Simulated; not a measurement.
# CH4NNaSi: what the fields show

The calculation's input:

```
crystal:
  periodic: [false, false, false]
  atoms:
    - {symbol: Na, position_ang: [-1.800014, 1.102108, -1.253371]}
    - {symbol: C, position_ang: [0.047177, 1.584003, 0.139628]}
    - {symbol: N, position_ang: [0.683266, 0.546683, 0.539671]}
    - {symbol: Si, position_ang: [0.265035, -1.061446, 0.125026]}
    - {symbol: H, position_ang: [0.489252, 2.528283, 0.527842]}
    - {symbol: H, position_ang: [-0.968949, -1.083014, -0.785458]}
    - {symbol: H, position_ang: [1.357229, -1.743997, -0.617399]}
    - {symbol: H, position_ang: [-0.072995, -1.872618, 1.324060]}
basis:
  gaussian: {orbitals: def2-TZVPP}
hamiltonian: {xc: pbe0, dispersion: d4}
output: {orbitals: {seedname: orbitals}}
```

Command:

```sh
dft run in.yaml --threads 2 --pin off --events-out ev --progress --plain --max-ram 4352MiB
```

Geometry: PBE0-D4/def2-TZVP.

Level of theory: RKS PBE0-D4/def2-TZVPP.

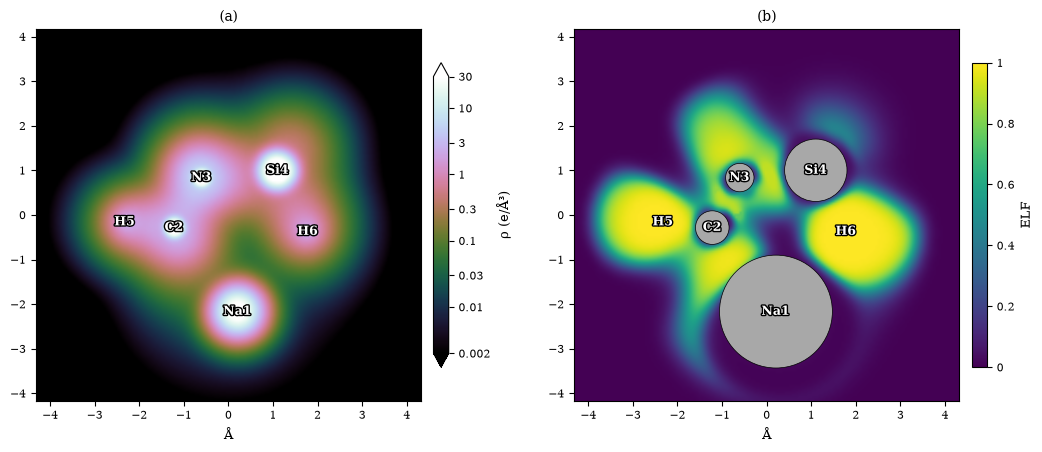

Figure 1. (a) total electron density; (b) electron localisation function on the plane of atoms Na1, C2 and N3. Grey discs cover the atomic cores in the ELF map.

What does the map show?

Answer.
- Atoms in the plane: Na, C, N, Si and H.
- C–N (1.28 Å): ρ is about 2.8 e/Å³ halfway; the ELF peaks at about 0.90 between the atoms; localised, covalent bonding.
- Si–N (1.71 Å): ρ at the midpoint is about 1.2 e/Å³; the ELF peaks at about 0.90 between the atoms (a polar covalent bond).
- C–Na (2.36 Å): ρ is about 0.27 e/Å³ halfway; the ELF peaks at about 1 in the valence shell of C, 0.8 Å from its nucleus, and is about 0.60 at the midpoint.
- Na–Si (3.29 Å): the density is about 0.09 e/Å³ at the midpoint; the ELF is about 0.15 at the midpoint.
- C–H (1.11 Å): the density is about 1.9 e/Å³ at the midpoint; the ELF climbs to about 1 towards the hydrogen, as it does in any bond to H; a covalent bond by its length.
- The ELF also peaks beside N3, away from the bonds: lone-pair regions.

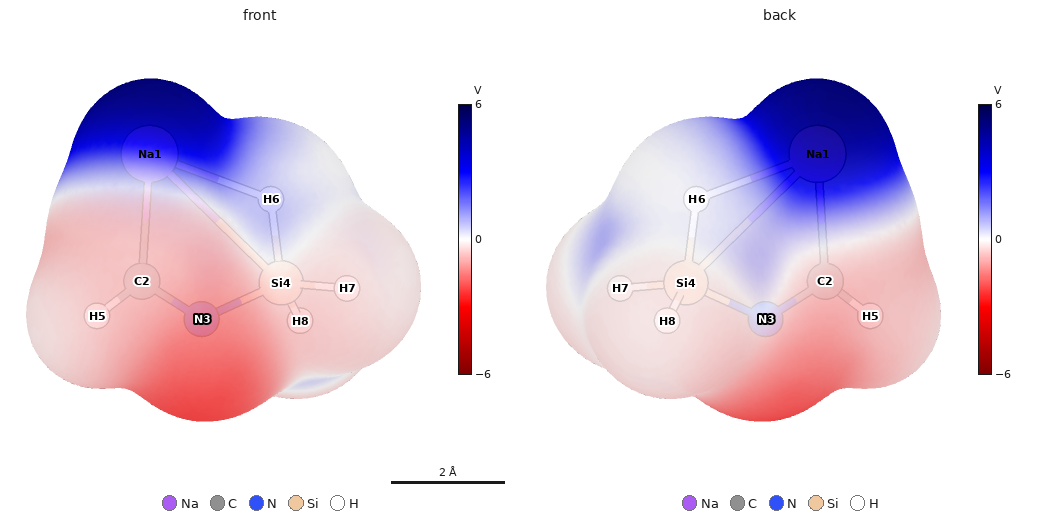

Figure 2. The electrostatic potential painted on the density surface at 0.002 e/bohr³, seen from the front and from behind; the colour scale runs from red (negative) to blue (positive).

Where is the surface potential most negative and most positive?

Answer. The most negative region (about −2.2 V) lies over N3, the most positive (about +5.2 V) over Na1. N3 is a likely acceptor of a hydrogen bond.

The PBE0-D4/def2-TZVPP run behind this (8 atoms in its input) took 1.8 s (wall time) on 2 threads of Intel Xeon 6975P-C. The host was shared, so the time is rough. The program was a development build.
